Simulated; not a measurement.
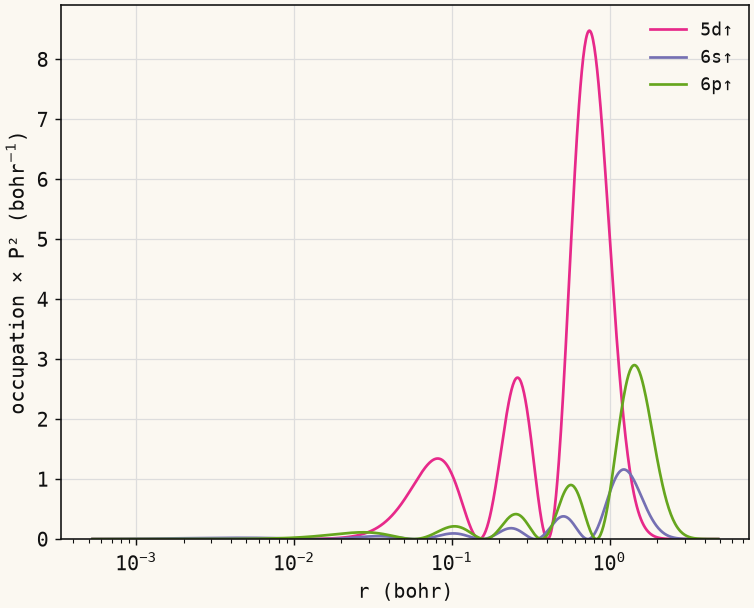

System: the americium ion Am⁶⁺, configuration [Xe] 4f14 5d10 5f4 6s1 6p6 (high spin). Method: scalar-relativistic Kohn-Sham, PBE, spin-polarised, spherical densities, finite nucleus; computed with the in-house radial solver.

The plot shows the radial probability densities P² of 6s up, 6p up and 5d up, each times its occupation.

> Read the plot.

5d up: outer maximum at 0.745 bohr, ⟨r⟩ = 0.815 bohr, 2 nodes, eigenvalue −192.3 eV; 6s up: outer maximum at 1.23 bohr, ⟨r⟩ = 1.31 bohr, 5 nodes, eigenvalue −124.8 eV; 6p up: outer maximum at 1.44 bohr, ⟨r⟩ = 1.54 bohr, 4 nodes, eigenvalue −92.0 eV.

Run time: the run behind this took 0.41 s (wall time) on one thread (processor not recorded).
